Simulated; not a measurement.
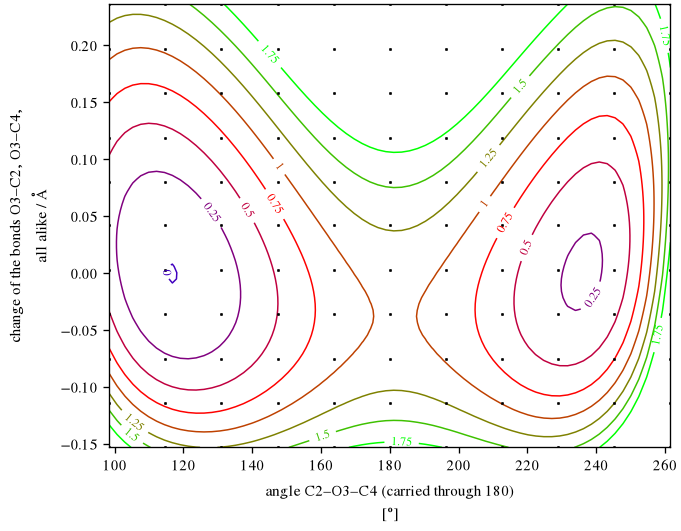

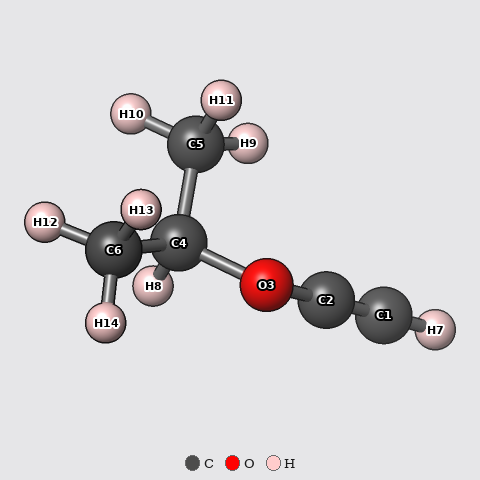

Energy landscape of C5H8O, SMILES C#COC(C)C. 
- The first coordinate is: angle C2–O3–C4 (carried through 180); the second: change of the bonds O3–C2, O3–C4, all alike.
- Nothing is relaxed (all other coordinates rigid).
- The grid has 11 × 11 points.
- Points are written as (first, second).
- Energies are in eV, from the lowest grid point.
- All numbers below come from RKS PBE-D4/def2-SVP.

The picture shows contour lines labelled in eV (none above 1.75), dots at the grid points. Between grid points the surface is interpolated. The second picture is the structure at the lowest point.

Summarise what can be read from the map.

The lowest grid point is at (114.7°, 0.003 Å). A higher local minimum lies near (229.0°, 0.003 Å) (0.27 eV above the lowest at that grid point). The highest grid point, (261.6°, −0.153 Å), lies 4.82 eV above the lowest. On the interpolated surface the easiest way out of the lowest well to the well at about (235°, 0.00 Å) passes a barrier of about 1 eV. Round the minimum the valley is somewhat tilted: raising the first coordinate shifts the best value of the second coordinate downwards (coupling k₁₂/√(k₁₁k₂₂) about 0.3).

The input of one point:

```yaml
crystal:
  periodic: [false, false, false]
  atoms:
    - { symbol: C, position_ang: [0.591845, 1.566142, -2.571818] }
    - { symbol: C, position_ang: [0.752964, 0.756049, -1.667509] }
    - { symbol: O, position_ang: [0.958042, -0.112651, -0.719579] }
    - { symbol: C, position_ang: [-0.227939, -0.411366, 0.112164] }
    - { symbol: C, position_ang: [-0.607537, 0.811497, 0.932864] }
    - { symbol: C, position_ang: [0.1519, -1.626131, 0.938431] }
    - { symbol: H, position_ang: [0.468854, 2.274844, -3.375359] }
    - { symbol: H, position_ang: [-1.050738, -0.6649, -0.593496] }
    - { symbol: H, position_ang: [-0.795785, 1.682707, 0.274444] }
    - { symbol: H, position_ang: [-1.53139, 0.611158, 1.511309] }
    - { symbol: H, position_ang: [0.202168, 1.073183, 1.6438] }
    - { symbol: H, position_ang: [-0.705057, -1.943589, 1.564147] }
    - { symbol: H, position_ang: [1.003806, -1.388991, 1.607175] }
    - { symbol: H, position_ang: [0.443491, -2.471727, 0.286045] }
basis:
  gaussian: { orbitals: def2-SVP }
hamiltonian:
  xc: pbe
  dispersion: d4
output:
  forces: true
```

The whole map (121 points run) took 11 min on 1 thread of Arm Neoverse V2 (shared host).
